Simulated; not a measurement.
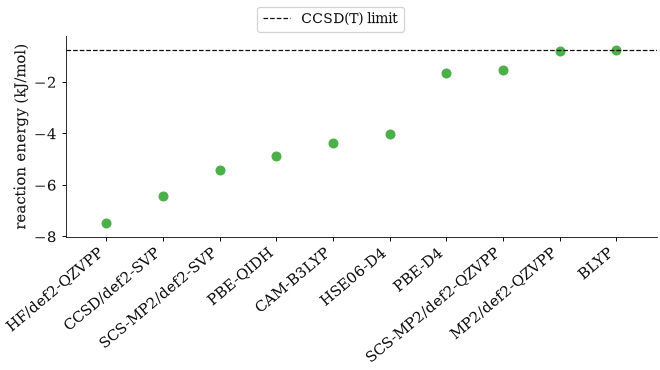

Electronic reaction energy of SnNH₄OF ([NH2][SnH]([OH])[F]) + GeH₄O ([OH][GeH3]) → SnH₃OF ([OH][SnH2][F]) + GeNH₅O ([NH2][GeH2][OH]) (SMILES in brackets) at several levels (functionals in def2-TZVPP unless a basis is named), isolated molecules at PBE0-D4 triple-zeta geometries, minima by their frequencies, no zero-point or thermal terms. The line is frozen-core CCSD(T) at the basis limit (MP2 extrapolated from triple and quadruple zeta, plus CCSD(T) less MP2 in a smaller set). PBE-QIDH holds a correlation term that converges slowly with the basis, so part of the distance to the limit is basis error. No dispersion term is added to PBE-QIDH, CAM-B3LYP and BLYP. The distance of CCSD/def2-SVP, SCS-MP2/def2-SVP, SCS-MP2/def2-QZVPP and MP2/def2-QZVPP to the limit includes basis error. Core potentials past Kr.

**What do zero-point energy and temperature add?**

Zero-point change −0.3 kJ/mol; at 298.15 K and 1 bar the CCSD(T) limit plus thermal terms gives an enthalpy of reaction of −2.0 and a free energy of −1.5 kJ/mol (harmonic PBE0-D4 modes, ideal gas).

**Give the values.**

```tsv
level	kJ/mol	less CCSD(T) limit
HF/def2-QZVPP	−7.5	−6.7
CCSD/def2-SVP	−6.4	−5.7
SCS-MP2/def2-SVP	−5.4	−4.6
PBE-QIDH	−4.9	−4.1
CAM-B3LYP	−4.4	−3.6
HSE06-D4	−4.0	−3.3
PBE-D4	−1.6	−0.9
SCS-MP2/def2-QZVPP	−1.5	−0.8
MP2/def2-QZVPP	−0.8	0.0
BLYP	−0.8	0.0
CCSD(T) limit	−0.8	0.0
```

Caveats: no scalar relativity up to krypton; outer-core shells are correlated without core-valence functions, which makes the correlated values less sure; spin-orbit coupling is left out, and with Sn it can shift these values.
